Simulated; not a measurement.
# Run report: SnS2, single-point calculation

SnS2 (P-3m1, 3 atoms in the cell), computed with DFT, PBE, paw_fr, spin-orbit coupling.

The structure was built on a prototype by a generator; it need not be a known phase. Figures and captions count atoms from 1; the log counts them from 0 in places.

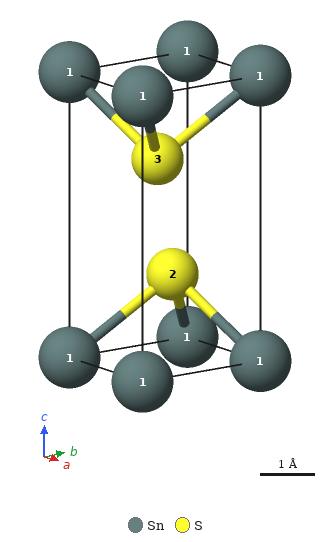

*The input geometry (ball-and-stick view of the cell of the calculation, seen slightly off an axis; atoms are numbered from 1 in the order of the input). An atom can appear more than once, as a periodic image.*

## Input file
```yaml
crystal:
  lattice:
    - [3.62359960579, -2.960874162678e-11, -5.053531116047e-33]
    - [-1.81179980287, 3.138129311772, -9.545303826237e-34]
    - [-8.152394536287e-33, -6.484859290228e-33, 5.417548498174]
  atoms:
    - { symbol: Sn, position: [1.523485042037e-34, -3.147377734685e-35, 1.64721842863e-83] }
    - { symbol: S, position: [0.3333333333333, 0.6666666666667, 0.2720014037787] }
    - { symbol: S, position: [0.6666666666667, 0.3333333333333, 0.7279985962213] }
basis:
  ecutwfc: 420
  ecutrho_ratio: 4
kpoints:
  mp_grid: { grid: [8, 8, 4] }
hamiltonian:
  xc: pbe
  pseudopotentials: { kind: paw_fr }
scf:
  occupations: { method: gaussian, width: 0.05 }
output:
  forces: true
  stress: true
  write_density: true
  write_potential: true
  elf: true
  volumetric_format: npy
magnetization:
  noncollinear: true
  spin_orbit: true
```

Run on 4 threads of Arm Neoverse V1, 24 GiB of memory available, shared host.

Command:
```bash
dft run input.yaml --threads 4 --pin off --max-ram 8192MiB --backend cpu --events-out ev --progress --plain --runs-dir out
```

## Output
```
Engine: dft, aarch64-unknown-linux-gnu
Pseudopotentials: kind: paw_fr
Pseudopotential: Sn, paw_fr, valence charge 14, recommended cutoff 420 eV (normal), Sn.paw#standard-fr
Pseudopotential: S, paw_fr, valence charge 6, recommended cutoff 420 eV (normal), S.paw#standard-fr
Functional definition: PBE
  parameter kappa = 0.804
  parameter beta = 0.06672455060314922
  exchange = pbe_x(kappa = kappa, mu = beta*pi^2/3)
  correlation = pbe_c(beta = beta)
non-collinear run that drives no moment, with spin-orbit: no starting moment large enough to seed its density (crystal.atoms[].spin), no starting occupations that ask for one, no magnetisation constraint and no magnetic field, so the semilocal B_xc is pinned to zero
Crystal: 3 atoms, lattice volume = 61.605 Å³
Basis set: ecut = 420 eV, 1183 PW (Γ), exchange–correlation on 50×50×80 points (8 copies of the dense FFT grid, shifted against one another)
Bands: 34, of which v1, the nominal top of the filled ones, is band 26 counted from 1 (25 counted from 0)
Symmetry: 12 space group operations + 12 with time reversal
Magnetic group: BNS 164.86 (UNI 1316), of the structure as read, at distance tolerance 3.9e-5 Å
k-points: 35 of 256
Projection manifold: j_resolved (fully-relativistic pseudo-atomic orbitals)
Non-local potential: Sn, projectors of the file, l = 0: 2, l = 1: 4, l = 2: 4, l = 3: 4
Non-local potential: S, projectors of the file, l = 0: 2, l = 1: 4, l = 2: 4
PAW form: soft (Blöchl's): semilocal exchange-correlation on the pseudo side does not see the compensation charge
PAW one-centre angular grid: Sn, 590 points (default); XC on 64 Gauss nodes
PAW one-centre angular grid: S, 110 points (default); XC on 64 Gauss nodes
Initial density: superposition of atomic densities (chi_scale 0.1, normalization cell, long waves kept (reshape's long-wave potential 0.05 eV rms))
Initial wavefunctions: pseudopotential atomic-orbital guess
Functional: x = pbe(κ = 0.804, μ = 0.2195149727645171), c = pbe(β = 0.06672455060314922)
SCF iter   1: F=—  HF=-7831.613436 eV  |F-HF|=—  |Δ(HF+E_count)|=         —  Δρ=3.75e-2  dr2=8.89e-1  dr2_m=0.00e0 (ungated)  ethr=3.10e-3  |M|=0.00e0 ∫|m|=0.00e0 μB  |m|>n=0.0e0 m-floor=0.0e0 τ_xc=0.0e0  β_m=0.30  ⟨swp⟩=7.4  Hψ=3140  notcnv=0  defer=10
preconditioner: auto → Resta (q_TF=auto, 2.363 Å⁻¹)  ε∞=3.2  [insulator: Δε(μ)=1.071 eV  Ē_g=16.318 eV  σ=0.050 eV  W_gap=1.00  n_scr=22 (ndim 8)  ℏωp=24.1 eV  f_vac=0.000  D(μ)=0.00/eV (n_scr^D=0)  ε∞_Penn≈3.2]
spin=Noncollinear: Resta preconditioning applied to the charge; magnetization (m_x, m_y, m_z) channels mix plain (no charge-response kernel on spin).
SCF iter   2: F=—  HF=-7831.478499 eV  |F-HF|=—  |Δ(HF+E_count)|=   1.35e-1  Δρ=2.64e-2  dr2=4.08e-1  dr2_m=0.00e0 (ungated)  ethr=3.10e-3  |M|=0.00e0 ∫|m|=0.00e0 μB  |m|>n=0.0e0 m-floor=0.0e0 τ_xc=0.0e0  β_m=0.63  ⟨swp⟩=1.1  Hψ=737  notcnv=0  defer=22
SCF iter   3: F=—  HF=-7831.389810 eV  |F-HF|=—  |Δ(HF+E_count)|=   8.87e-2  Δρ=4.10e-3  dr2=7.75e-3  dr2_m=0.00e0 (ungated)  ethr=1.57e-3  |M|=0.00e0 ∫|m|=0.00e0 μB  |m|>n=0.0e0 m-floor=0.0e0 τ_xc=0.0e0  β_m=0.81  ⟨swp⟩=2.5  Hψ=838  notcnv=0  defer=64
SCF iter   4: F=—  HF=-7831.392050 eV  |F-HF|=—  |Δ(HF+E_count)|=   2.24e-3  Δρ=1.25e-3  dr2=1.13e-3  dr2_m=0.00e0 (ungated)  ethr=2.98e-5  |M|=0.00e0 ∫|m|=0.00e0 μB  |m|>n=0.0e0 m-floor=0.0e0 τ_xc=0.0e0  β_m=0.72  ⟨swp⟩=2.0  Hψ=1082  notcnv=0  defer=120
SCF iter   5: F=—  HF=-7831.391808 eV  |F-HF|=—  |Δ(HF+E_count)|=   2.42e-4  Δρ=4.15e-4  dr2=1.07e-4  dr2_m=0.00e0 (ungated)  ethr=4.36e-6  |M|=0.00e0 ∫|m|=0.00e0 μB  |m|>n=0.0e0 m-floor=0.0e0 τ_xc=0.0e0  β_m=0.86  ⟨swp⟩=2.0  Hψ=990  notcnv=0  defer=120
SCF iter   6: F=—  HF=-7831.391917 eV  |F-HF|=—  |Δ(HF+E_count)|=   1.09e-4  Δρ=8.86e-5  dr2=8.33e-6  dr2_m=0.00e0 (ungated)  ethr=4.11e-7  |M|=0.00e0 ∫|m|=0.00e0 μB  |m|>n=0.0e0 m-floor=0.0e0 τ_xc=0.0e0  β_m=0.93  ⟨swp⟩=2.6  Hψ=920  notcnv=0  defer=120
SCF iter   7: F=—  HF=-7831.391922 eV  |F-HF|=—  |Δ(HF+E_count)|=   5.12e-6  Δρ=3.11e-5  dr2=1.19e-6  dr2_m=0.00e0 (ungated)  ethr=3.20e-8  |M|=0.00e0 ∫|m|=0.00e0 μB  |m|>n=0.0e0 m-floor=0.0e0 τ_xc=0.0e0  β_m=0.82  ⟨swp⟩=2.0  Hψ=843  notcnv=0  defer=120
SCF iter   8: F=-7831.391922 eV  HF=-7831.391922 eV  |F-HF|=8.98e-8  |Δ(HF+E_count)|=   1.90e-7  Δρ=7.39e-6  dr2=3.32e-8  dr2_m=0.00e0 (ungated)  ethr=3.85e-10  |M|=0.00e0 ∫|m|=0.00e0 μB  |m|>n=0.0e0 m-floor=0.0e0 τ_xc=0.0e0  ⟨swp⟩=13.7  Hψ=4853  notcnv=0
SCF 1 converged in 8 iterations: F = -7831.391922 eV  dr2 = 3.32e-8
  greatest PAW one-centre occupation: 0.993 electrons in one spin orbital (limit 2), on the Sn atom at site 0 (counted from 0), in its partial waves of l = 2
SCF converged after 8 iterations
Magnetization: |M| = 0.0000 μB,  M = (+0.0000, +0.0000, +0.0000) μB
Absolute magnetization: 0.0000 μB (∫|m|)
  site 0: m = (+0.0000, +0.0000, +0.0000) μB, |m| = 0.0000 μB  (R = 1.06 Å)
  site 1: m = (+0.0000, +0.0000, +0.0000) μB, |m| = 0.0000 μB  (R = 1.06 Å)
  site 2: m = (+0.0000, +0.0000, +0.0000) μB, |m| = 0.0000 μB  (R = 1.06 Å)
Free energy (F): -7831.391922 eV
Harris-Foulkes:  -7831.391922 eV  (|F-HF|=8.98e-8)
Internal energy: -7831.391922 eV  (E = F + TS)
E sigma→0 (E₀):  -7831.391922 eV
Fermi energy:    8.892578 eV
--- Per-component energies (eV) ---
  E_band       = -84.721065
  E_kinetic    = 403.116380
  E_local      = -1344.781853  (includes V_loc(G=0)·N_el)
  E_nonlocal   = 27.483039
  E_hartree    = 737.442020
  E_xc         = -576.097844
  E_vxc        = -270.384857  (∫ρ·V_xc dr)
  E_paw        = -5345.529428  (= ΣΔE_a)
  E_vpaw       = -375.037066  (= ΣTr[D̂ρ^β])
  E_aug_tail   = 0.000003  (compensation charges beyond the density's cutoff)
  E_ewald      = -1733.024240
  E_smearing   = -0.000000  (= −TS)
  E_closure    = 0.000000  (closes the sum)
  Σ components = -7831.391922   (vs F -7831.391922, Δ=0.00e0)
--- Forces (eV/Å), atoms counted from 1 ---
  atom   1  Sn     0.00000000     0.00000000     0.00000000
  atom   2  S      0.00000000    -0.00000000    -0.00304368
  atom   3  S     -0.00000000     0.00000000     0.00304368
  max |Σ_I F_I| component: 1.18e-30 eV/Å
--- Stress (GPa, compression-positive) ---
        6.888086       0.000000       0.000000
       -0.000000       6.888086       0.000000
        0.000000       0.000000       7.038418
  P = ⅓ Tr σ = 6.9382 GPa (69.382 kbar)
--- Band table (eV; the first three rows and the last of 35) ---
  k-point 0: bands = ["-13.6266", "-13.6266", "-13.5954", "-13.5954", "-12.6143", "-12.6143", "-12.5646", "-12.5646", "-12.5580", "-12.5580", "-6.2102", "-6.2102", "-3.7690", "-3.7690", "1.7628", "1.7628", "7.1862", "7.1862", "7.3420", "7.3420", "7.3437", "7.3437", "7.3873", "7.3873", "8.3861", "8.3861", "9.8961", "9.8961", "11.4906", "11.4906", "13.2908", "13.2908", "13.6843", "13.6843"]
  k-point 1: bands = ["-13.6266", "-13.6266", "-13.5953", "-13.5953", "-12.6143", "-12.6143", "-12.5647", "-12.5647", "-12.5578", "-12.5578", "-6.0372", "-6.0372", "-4.1751", "-4.1751", "2.5270", "2.5270", "6.9388", "6.9388", "7.0866", "7.0866", "7.1690", "7.1690", "7.5632", "7.5632", "7.6220", "7.6220", "10.8217", "10.8217", "11.5914", "11.5914", "12.9991", "12.9991", "13.3772", "13.3772"]
  k-point 2: bands = ["-13.6266", "-13.6266", "-13.5952", "-13.5952", "-12.6142", "-12.6142", "-12.5648", "-12.5648", "-12.5576", "-12.5576", "-5.7804", "-5.7804", "-4.6327", "-4.6327", "3.6741", "3.6741", "5.5624", "5.5624", "6.9713", "6.9713", "7.1019", "7.1019", "7.7059", "7.7059", "7.7520", "7.7520", "11.4398", "11.4398", "11.6304", "11.6304", "12.7480", "12.7480", "13.1090", "13.1090"]
  k-point 34: bands = ["-13.6174", "-13.6174", "-13.6047", "-13.6047", "-12.6132", "-12.6132", "-12.5892", "-12.5892", "-12.5304", "-12.5304", "-3.6458", "-3.6458", "-3.4639", "-3.4639", "0.8005", "0.8005", "3.1787", "3.1787", "3.6220", "3.6220", "4.3299", "4.3299", "7.8200", "7.8200", "7.8729", "7.8729", "11.0982", "11.0982", "13.0280", "13.0280", "13.3967", "13.3967", "14.6680", "14.6680"]
```

## File rho_z.tsv
```
# z_ang	rho[e/angstrom^3]	m_x[e/angstrom^3]	m_y[e/angstrom^3]	m_z[e/angstrom^3]	m_norm[e/angstrom^3]
# format = dft-planar-average/11
# lattice	3.623599606	-0.000000000	0.000000000
# lattice	-1.811799803	3.138129312	-0.000000000
# lattice	-0.000000000	-0.000000000	5.417548498
# sites	3
# site	50	0.000000000	-0.000000000	0.000000000
# site	16	0.000000000	2.092086208	1.473580797
# site	16	1.811799803	1.046043104	3.943967702
0.000000	1.180461e0	0.000000e0	0.000000e0	0.000000e0	0.000000e0
0.135439	1.104692e0	0.000000e0	0.000000e0	0.000000e0	0.000000e0
0.270877	9.165493e-1	0.000000e0	0.000000e0	0.000000e0	0.000000e0
0.406316	7.020825e-1	0.000000e0	0.000000e0	0.000000e0	0.000000e0
0.541755	5.340232e-1	0.000000e0	0.000000e0	0.000000e0	0.000000e0
0.677194	4.386468e-1	0.000000e0	0.000000e0	0.000000e0	0.000000e0
0.812632	4.028321e-1	0.000000e0	0.000000e0	0.000000e0	0.000000e0
0.948071	3.973216e-1	0.000000e0	0.000000e0	0.000000e0	0.000000e0
1.083510	3.957314e-1	0.000000e0	0.000000e0	0.000000e0	0.000000e0
1.218948	3.849835e-1	0.000000e0	0.000000e0	0.000000e0	0.000000e0
1.354387	3.667635e-1	0.000000e0	0.000000e0	0.000000e0	0.000000e0
1.489826	3.496285e-1	0.000000e0	0.000000e0	0.000000e0	0.000000e0
1.625265	3.373639e-1	0.000000e0	0.000000e0	0.000000e0	0.000000e0
1.760703	3.238059e-1	0.000000e0	0.000000e0	0.000000e0	0.000000e0
1.896142	2.987976e-1	0.000000e0	0.000000e0	0.000000e0	0.000000e0
2.031581	2.583745e-1	0.000000e0	0.000000e0	0.000000e0	0.000000e0
2.167019	2.085782e-1	0.000000e0	0.000000e0	0.000000e0	0.000000e0
2.302458	1.604777e-1	0.000000e0	0.000000e0	0.000000e0	0.000000e0
2.437897	1.231067e-1	0.000000e0	0.000000e0	0.000000e0	0.000000e0
2.573336	1.004442e-1	0.000000e0	0.000000e0	0.000000e0	0.000000e0
2.708774	9.296207e-2	0.000000e0	0.000000e0	0.000000e0	0.000000e0
2.844213	1.004442e-1	0.000000e0	0.000000e0	0.000000e0	0.000000e0
2.979652	1.231067e-1	0.000000e0	0.000000e0	0.000000e0	0.000000e0
3.115090	1.604777e-1	0.000000e0	0.000000e0	0.000000e0	0.000000e0
3.250529	2.085782e-1	0.000000e0	0.000000e0	0.000000e0	0.000000e0
3.385968	2.583745e-1	0.000000e0	0.000000e0	0.000000e0	0.000000e0
3.521407	2.987976e-1	0.000000e0	0.000000e0	0.000000e0	0.000000e0
3.656845	3.238059e-1	0.000000e0	0.000000e0	0.000000e0	0.000000e0
3.792284	3.373639e-1	0.000000e0	0.000000e0	0.000000e0	0.000000e0
3.927723	3.496285e-1	0.000000e0	0.000000e0	0.000000e0	0.000000e0
4.063161	3.667635e-1	0.000000e0	0.000000e0	0.000000e0	0.000000e0
4.198600	3.849835e-1	0.000000e0	0.000000e0	0.000000e0	0.000000e0
4.334039	3.957314e-1	0.000000e0	0.000000e0	0.000000e0	0.000000e0
4.469478	3.973216e-1	0.000000e0	0.000000e0	0.000000e0	0.000000e0
4.604916	4.028321e-1	0.000000e0	0.000000e0	0.000000e0	0.000000e0
4.740355	4.386468e-1	0.000000e0	0.000000e0	0.000000e0	0.000000e0
4.875794	5.340232e-1	0.000000e0	0.000000e0	0.000000e0	0.000000e0
5.011232	7.020825e-1	0.000000e0	0.000000e0	0.000000e0	0.000000e0
5.146671	9.165493e-1	0.000000e0	0.000000e0	0.000000e0	0.000000e0
5.282110	1.104692e0	0.000000e0	0.000000e0	0.000000e0	0.000000e0
```

## File v_z.tsv
```
# z_ang	v_es[eV]	v_tot[eV]	b_x[eV]	b_y[eV]	b_z[eV]
# format = dft-planar-average/11
# xc	pbe
# density_cutoff_ev	1680
# datasets	Sn=:simpson_from_first_knot:soft	S=:simpson_from_first_knot:soft
# lattice	3.623599606	-0.000000000	0.000000000
# lattice	-1.811799803	3.138129312	-0.000000000
# lattice	-0.000000000	-0.000000000	5.417548498
# sites	3
# site	50	0.000000000	-0.000000000	0.000000000
# site	16	0.000000000	2.092086208	1.473580797
# site	16	1.811799803	1.046043104	3.943967702
0.000000	6.782076e0	-6.422584e0	0.000000e0	0.000000e0	0.000000e0
0.135439	6.451516e0	-6.617636e0	0.000000e0	0.000000e0	0.000000e0
0.270877	5.605215e0	-7.093613e0	0.000000e0	0.000000e0	0.000000e0
0.406316	4.593848e0	-7.602669e0	0.000000e0	0.000000e0	0.000000e0
0.541755	3.784444e0	-7.911155e0	0.000000e0	0.000000e0	0.000000e0
0.677194	3.272392e0	-8.041236e0	0.000000e0	0.000000e0	0.000000e0
0.812632	2.937822e0	-8.165477e0	0.000000e0	0.000000e0	0.000000e0
0.948071	2.723447e0	-8.317187e0	0.000000e0	0.000000e0	0.000000e0
1.083510	2.620444e0	-8.483211e0	0.000000e0	0.000000e0	0.000000e0
1.218948	2.643762e0	-8.574827e0	0.000000e0	0.000000e0	0.000000e0
1.354387	2.843863e0	-8.397974e0	0.000000e0	0.000000e0	0.000000e0
1.489826	3.203162e0	-7.869282e0	0.000000e0	0.000000e0	0.000000e0
1.625265	3.734576e0	-6.948640e0	0.000000e0	0.000000e0	0.000000e0
1.760703	4.548105e0	-5.571580e0	0.000000e0	0.000000e0	0.000000e0
1.896142	5.817429e0	-3.671327e0	0.000000e0	0.000000e0	0.000000e0
2.031581	7.583399e0	-1.308729e0	0.000000e0	0.000000e0	0.000000e0
2.167019	9.511161e0	1.206345e0	0.000000e0	0.000000e0	0.000000e0
2.302458	1.108270e1	3.364553e0	0.000000e0	0.000000e0	0.000000e0
2.437897	1.205300e1	4.831756e0	0.000000e0	0.000000e0	0.000000e0
2.573336	1.254785e1	5.653550e0	0.000000e0	0.000000e0	0.000000e0
2.708774	1.270543e1	5.922124e0	0.000000e0	0.000000e0	0.000000e0
2.844213	1.254785e1	5.653550e0	0.000000e0	0.000000e0	0.000000e0
2.979652	1.205300e1	4.831756e0	0.000000e0	0.000000e0	0.000000e0
3.115090	1.108270e1	3.364553e0	0.000000e0	0.000000e0	0.000000e0
3.250529	9.511161e0	1.206345e0	0.000000e0	0.000000e0	0.000000e0
3.385968	7.583399e0	-1.308729e0	0.000000e0	0.000000e0	0.000000e0
3.521407	5.817429e0	-3.671327e0	0.000000e0	0.000000e0	0.000000e0
3.656845	4.548105e0	-5.571580e0	0.000000e0	0.000000e0	0.000000e0
3.792284	3.734576e0	-6.948640e0	0.000000e0	0.000000e0	0.000000e0
3.927723	3.203162e0	-7.869282e0	0.000000e0	0.000000e0	0.000000e0
4.063161	2.843863e0	-8.397974e0	0.000000e0	0.000000e0	0.000000e0
4.198600	2.643762e0	-8.574827e0	0.000000e0	0.000000e0	0.000000e0
4.334039	2.620444e0	-8.483211e0	0.000000e0	0.000000e0	0.000000e0
4.469478	2.723447e0	-8.317187e0	0.000000e0	0.000000e0	0.000000e0
4.604916	2.937822e0	-8.165477e0	0.000000e0	0.000000e0	0.000000e0
4.740355	3.272392e0	-8.041236e0	0.000000e0	0.000000e0	0.000000e0
4.875794	3.784444e0	-7.911155e0	0.000000e0	0.000000e0	0.000000e0
5.011232	4.593848e0	-7.602669e0	0.000000e0	0.000000e0	0.000000e0
5.146671	5.605215e0	-7.093613e0	0.000000e0	0.000000e0	0.000000e0
5.282110	6.451516e0	-6.617636e0	0.000000e0	0.000000e0	0.000000e0
```

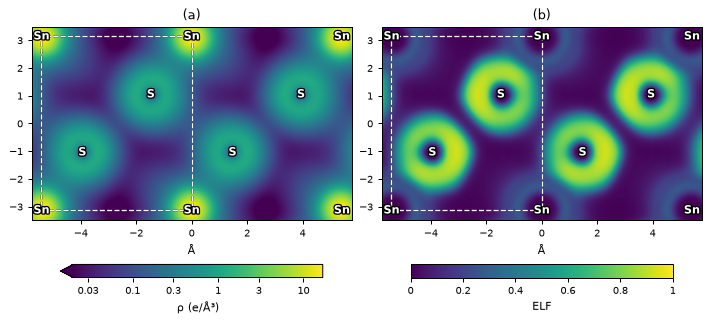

*(a) valence pseudo-density; (b) electron localisation function on the (110) plane of the conventional cell.*

Sn–S (2.56 Å): the density is about 0.46 e/Å³ at the midpoint; the ELF is about 0.55 at the midpoint. Away from the nuclei the density in this plane falls to 0.01 e/Å³ at its lowest. The fields are those of the smooth PAW valence density.

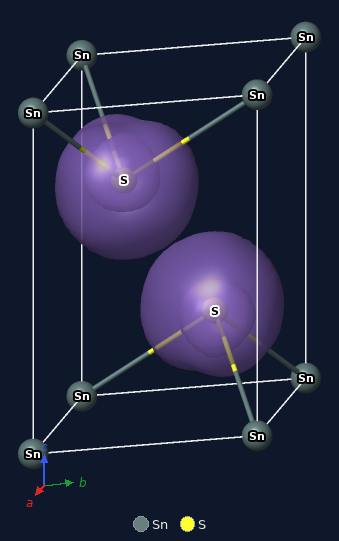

*Isosurface of the ELF at 0.75 (purple), seen slightly off an axis. Only the valence region is drawn (cores and ρ < 0.01 e/Å³ removed). Sticks mark near contacts. The outline is the cell set on symmetry axes.*

Profiles from the grid: Sn–S (2.56 Å): the ELF is about 0.55 at the midpoint.

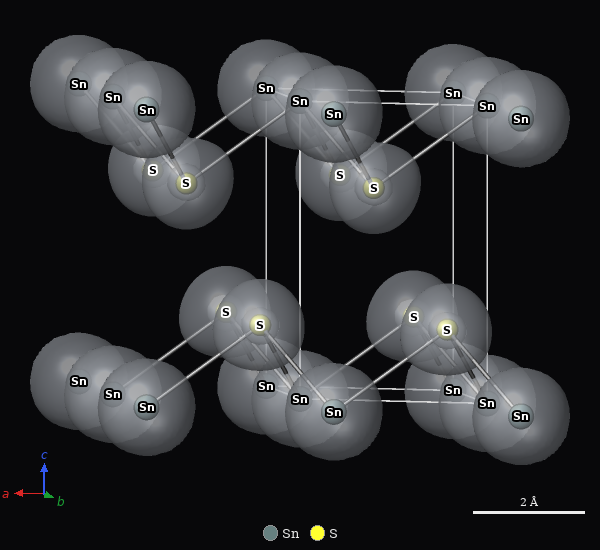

*Isosurface of the valence pseudo-density at 0.8 e/Å³ (grey), seen at an oblique angle. Sticks mark near contacts. The outline is the cell set on symmetry axes.*

At this value the density breaks into separate islands; it holds about 55 % of the electrons treated as valence (semicore included). It is pinched off along the Sn–S (2.56 Å) contacts. On the grid the lowest density along these lines, outside the cores, is 0.45 e/Å³ (Sn–S, 2.56 Å).

## Key numbers

| quantity | value |
| --- | --- |
| outcome | converged |
| space group (tolerance 0.01 Å) | P-3m1 (164) |
| electrons treated | 26 |
| free energy | −7831.3919 eV |
| Fermi energy | 8.893 eV |
| gap on the k-point mesh | 1.02 eV |
| net moment of the cell | 0.00 μB |
| integrated absolute moment | 0.00 μB |
| pressure | 6.94 GPa |
| largest force (length of the vector) | 0.003 eV/Å |
| wall time | 5.7 s (CPU time 21 s) |
| peak memory | 0.56 GiB |

## Remarks

Settings chosen away from the usual ones: hamiltonian.pseudopotentials = {"kind": "paw_fr"}, magnetization = {"noncollinear": true, "spin_orbit": true}. The cell is under a pressure of 6.9 GPa at this level, so it is not at its equilibrium volume.
